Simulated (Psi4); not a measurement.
**Single-point calculation of MgN₂H₄**

MgN₂H₄ (Mg(NH2)2), computed with M06-L/cc-pVTZ, RKS (Psi4 1.11).

The geometry comes from this level: GFN1-xTB.

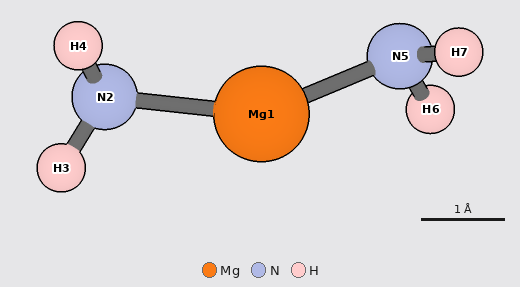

The input geometry (ball-and-stick view, seen at a tilt; atoms are numbered from 1 in the order of the input). Sticks mark near contacts.

## Input (job.inp)
```
memory 1.6 GB

molecule {
  Mg    -0.223650     0.286500    -0.000720
  N      0.287850    -0.092030     1.810570
  H      0.314170     0.724620     2.411120
  H     -0.431690    -0.692020     2.204970
  N      0.070450    -0.303550    -1.804360
  H      0.740990     0.327400    -2.234660
  H     -0.758130    -0.250920    -2.386910
  units angstrom
  symmetry c1
}

set {
  basis cc-pVTZ
  puream true
  scf_type pk
  dft_radial_points 99
  dft_spherical_points 590
}

e = energy('m06-l')
```

Hardware: 1 thread of Intel Xeon (Granite Rapids), 16 GiB of memory available, shared host.

Run as:
```bash
psi4 -n 1 job.inp job.out
```

## Log
```
Psi4 1.11 release

   => Loading Basis Set <=

    Name: CC-PVTZ
    Role: ORBITAL
    Keyword: BASIS

         ---------------------------------------------------------
                                   SCF
                              RKS Reference
                        1 Threads,   1525 MiB Core
         ---------------------------------------------------------

  ==> Geometry <==

    Molecular point group: c1
    Full point group: C1

    Geometry (in Angstrom), charge = 0, multiplicity = 1:

       Center              X                  Y                   Z               Mass
    ------------   -----------------  -----------------  -----------------  -----------------
         MG          -0.215034408654     0.260754768214    -0.001865378910    23.985041697000
         N            0.296465591346    -0.117775231786     1.809424621090    14.003074004430
         H            0.322785591346     0.698874768214     2.409974621090     1.007825032230
         H           -0.423074408654    -0.717765231786     2.203824621090     1.007825032230
         N            0.079065591346    -0.329295231786    -1.805505378910    14.003074004430
         H            0.749605591346     0.301654768214    -2.235805378910     1.007825032230
         H           -0.749514408654    -0.276665231786    -2.388055378910     1.007825032230

  Running in c1 symmetry.

  Rotational constants: A =      2.15243  B =      0.14539  C =      0.14164 [cm^-1]
  Rotational constants: A =  64528.26374  B =   4358.74895  C =   4246.30509 [MHz]
  Nuclear repulsion =   82.967765245436823

  Charge       = 0
  Multiplicity = 1
  Electrons    = 30
  Nalpha       = 15
  Nbeta        = 15

  ==> Algorithm <==

  SCF Algorithm Type is PK.
  DIIS enabled.
  MOM disabled.
  Fractional occupation disabled.
  Guess Type is SAD.
  Energy threshold   = 1.00e-06
  Density threshold  = 1.00e-06
  Integral threshold = 1.00e-12

  ==> Primary Basis <==

  Basis Set: CC-PVTZ
    Blend: CC-PVTZ
    Number of shells: 56
    Number of basis functions: 150
    Number of Cartesian functions: 169
    Spherical Harmonics?: true
    Max angular momentum: 3

  ==> DFT Potential <==

   => LibXC <=

    Version 7.1.2

   => Composite Functional: M06-L <=

    M06-L Meta-GGA XC Functional

    Deriv               =              1
    GGA                 =           TRUE
    Meta                =           TRUE

    Exchange Hybrid     =          FALSE
    MP2 Hybrid          =          FALSE

   => Exchange Functionals <=

    1.0000   XC_MGGA_X_M06_L

   => Correlation Functionals <=

    1.0000   XC_MGGA_C_M06_L

   => LibXC Density Thresholds  <==

    XC_MGGA_C_M06_L:  1.00E-12
    XC_MGGA_X_M06_L:  1.00E-15

   => Molecular Quadrature <=

    Radial Scheme          =       TREUTLER
    Pruning Scheme         =           NONE
    Nuclear Scheme         =       TREUTLER

    Blocking Scheme        =         OCTREE
    BS radius alpha        =              1
    Pruning alpha          =              1
    Radial Points          =             99
    Spherical Points       =            590
    Total Points           =         392115
    Total Blocks           =           2917
    Max Points             =            256
    Max Functions          =            150
    Weights Tolerance      =       1.00E-15

  ==> Integral Setup <==

  Using integral reordering PK algorithm.
  Sizing the integral batches needed.
  Building batch lookup table.
   Calculation information:
      Number of atoms:                   7
      Number of AO shells:              56
      Number of primitives:            156
      Number of atomic orbitals:       169
      Number of basis functions:       150

      Integral cutoff                 1.00e-12
      Number of threads:                 1

	Batch   1 pq = [       0,   11325] index = [             0,64133475] size =     64133475
  Task number: 3
  Buffer size: 30375000
  Buffer per thread: 2
  We computed 1175949 shell quartets total.
  Whereas there are 1274406 unique shell quartets.

  ==> DiskJK: Disk-Based J/K Matrices <==

    J tasked:                  Yes
    K tasked:                   No
    wK tasked:                  No
    Memory [MiB]:             1029
    Schwarz Cutoff:          1E-12

  Cached 3.6% of DFT collocation blocks in 0.116 [GiB].

  Minimum eigenvalue in the overlap matrix is 6.5958701159E-04.
  Reciprocal condition number of the overlap matrix is 9.6646781171E-05.
    Using symmetric orthogonalization.

  ==> Pre-Iterations <==

  SCF Guess: Superposition of Atomic Densities via on-the-fly atomic UHF (no occupation information).

   -------------------------
    Irrep   Nso     Nmo
   -------------------------
     A        150     150
   -------------------------
    Total     150     150
   -------------------------

  ==> Iterations <==

                        Total Energy        Delta E     RMS |[F,P]|

   @RKS iter SAD:  -311.11199661932784   -3.11112e+02   0.00000e+00
   @RKS iter   1:  -311.20291277037018   -9.09162e-02   9.26809e-03 ADIIS/DIIS
   @RKS iter   2:  -306.58253047071713    4.62038e+00   1.64017e-02 ADIIS/DIIS
   @RKS iter   3:  -311.97725227072749   -5.39472e+00   1.76102e-03 ADIIS/DIIS
   @RKS iter   4:  -312.02874278149142   -5.14905e-02   5.42105e-04 ADIIS/DIIS
   @RKS iter   5:  -312.03228939703865   -3.54662e-03   1.71923e-04 ADIIS/DIIS
   @RKS iter   6:  -312.03291047035395   -6.21073e-04   9.74338e-05 DIIS
   @RKS iter   7:  -312.03307556931452   -1.65099e-04   7.32483e-05 DIIS
   @RKS iter   8:  -312.03313921214948   -6.36428e-05   3.45094e-05 DIIS
   @RKS iter   9:  -312.03315948848592   -2.02763e-05   9.37893e-06 DIIS
   @RKS iter  10:  -312.03316118131801   -1.69283e-06   2.36120e-06 DIIS
   @RKS iter  11:  -312.03316136326902   -1.81951e-07   6.50197e-07 DIIS
  Energy and wave function converged.

  ==> Post-Iterations <==

   Electrons on quadrature grid:
      Ntotal   =   30.0000001440 ; deviation = 1.440e-07

    Orbital Energies [Eh]
    ---------------------

    Doubly Occupied:

       1A    -46.526687     2A    -14.107901     3A    -14.107824
       4A     -3.049573     5A     -1.754340     6A     -1.751836
       7A     -1.742814     8A     -0.753019     9A     -0.750212
      10A     -0.390980    11A     -0.390438    12A     -0.292304
      13A     -0.268392    14A     -0.200571    15A     -0.187223

    Virtual:

      16A     -0.058177    17A      0.003989    18A      0.018788
      19A      0.034174    20A      0.076469    21A      0.091515
      22A      0.127592    23A      0.135556    24A      0.155647
      25A      0.163467    26A      0.173254    27A      0.174401
      28A      0.229948    29A      0.231710    30A      0.262067
      31A      0.344127    32A      0.393193    33A      0.421899
      34A      0.426637    35A      0.453895    36A      0.467932
      37A      0.530710    38A      0.532260    39A      0.535582
      40A      0.550071    41A      0.554231    42A      0.580390
      43A      0.591405    44A      0.606082    45A      0.613920
      46A      0.663858    47A      0.705577    48A      0.732298
      49A      0.744800    50A      0.783363    51A      0.796687
      52A      0.806531    53A      0.833289    54A      0.854226
      55A      0.863420    56A      0.867398    57A      0.959257
      58A      0.969665    59A      1.033234    60A      1.038300
      61A      1.040166    62A      1.076149    63A      1.126245
      64A      1.182589    65A      1.189977    66A      1.267788
      67A      1.296244    68A      1.308874    69A      1.320811
      70A      1.382792    71A      1.446364    72A      1.534031
      73A      1.610578    74A      1.616388    75A      1.653177
      76A      1.656289    77A      1.673836    78A      1.734885
      79A      1.852325    80A      1.874095    81A      1.903851
      82A      2.090455    83A      2.504519    84A      2.541311
      85A      2.556095    86A      2.622229    87A      3.095999
      88A      3.097069    89A      3.217948    90A      3.228095
      91A      3.352312    92A      3.361196    93A      3.375133
      94A      3.391646    95A      3.432617    96A      3.456825
      97A      3.460026    98A      3.479856    99A      3.556498
     100A      3.595142   101A      3.601467   102A      3.660911
     103A      3.688347   104A      3.726029   105A      3.738790
     106A      3.756222   107A      3.884792   108A      3.925911
     109A      3.981251   110A      3.997153   111A      4.065257
     112A      4.088970   113A      4.114481   114A      4.132032
     115A      4.166265   116A      4.193059   117A      4.265225
     118A      4.279210   119A      4.379134   120A      4.392812
     121A      4.454754   122A      4.496302   123A      4.533504
     124A      4.553667   125A      4.784474   126A      4.784783
     127A      4.957558   128A      4.975777   129A      5.006195
     130A      5.043091   131A      5.127401   132A      5.185760
     133A      5.626244   134A      5.651520   135A      5.696162
     136A      5.698302   137A      5.743072   138A      5.752252
     139A      5.837106   140A      5.875136   141A      5.938532
     142A      5.945175   143A      6.062645   144A      6.084333
     145A      6.167700   146A      6.180706   147A      7.063164
     148A      7.100877   149A     11.801124   150A     12.007513

    Final Occupation by Irrep:
              A
    DOCC [    15 ]
    NA   [    15 ]
    NB   [    15 ]

  @RKS Final Energy:  -312.03316136326902

   => Energetics <=

    Nuclear Repulsion Energy =             82.9677652454368229
    One-Electron Energy =                -596.9678515348932706
    Two-Electron Energy =                 233.8802007529369860
    DFT Exchange-Correlation Energy =     -31.9132758267495227
    Empirical Dispersion Energy =           0.0000000000000000
    VV10 Nonlocal Energy =                  0.0000000000000000
    Total Energy =                       -312.0331613632690164

Computation Completed

Properties will be evaluated at   0.000000,   0.000000,   0.000000 [a0]

Properties computed using the SCF density matrix

 Multipole Moments:

 ------------------------------------------------------------------------------------
     Multipole            Electronic (a.u.)      Nuclear  (a.u.)        Total (a.u.)
 ------------------------------------------------------------------------------------

 L = 1.  Multiply by 2.5417464519 to convert [e a0] to [Debye]
 Dipole X            :         -0.8519500           -0.0980622           -0.9500122
 Dipole Y            :          1.0984158            0.0107016            1.1091174
 Dipole Z            :         -0.0038552           -0.0094701           -0.0133254
 Magnitude           :                                                    1.4604253

 ------------------------------------------------------------------------------------

	total time  =         45 seconds =       0.75 minutes

    Psi4 run time: 0:00:45.69
```

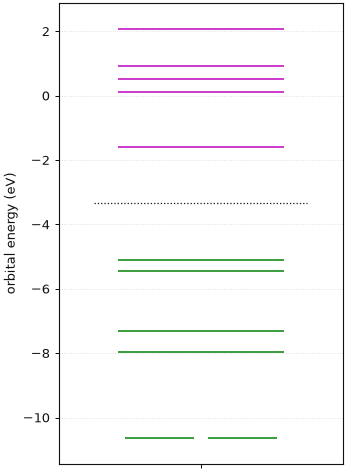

Orbital energies near the frontier; the dotted line parts filled from empty levels, and levels within 0.02 eV of each other stand side by side. Highest filled −5.09 eV, lowest empty −1.58 eV, 3.51 eV apart.

## Summary

- outcome: converged
- total energy: −312.033161 hartree
- basis functions: 150
- HOMO: −5.09 eV
- LUMO: −1.58 eV
- dipole moment: 3.71 D
- wall time: 47 s
- peak memory: 1.6 GiB
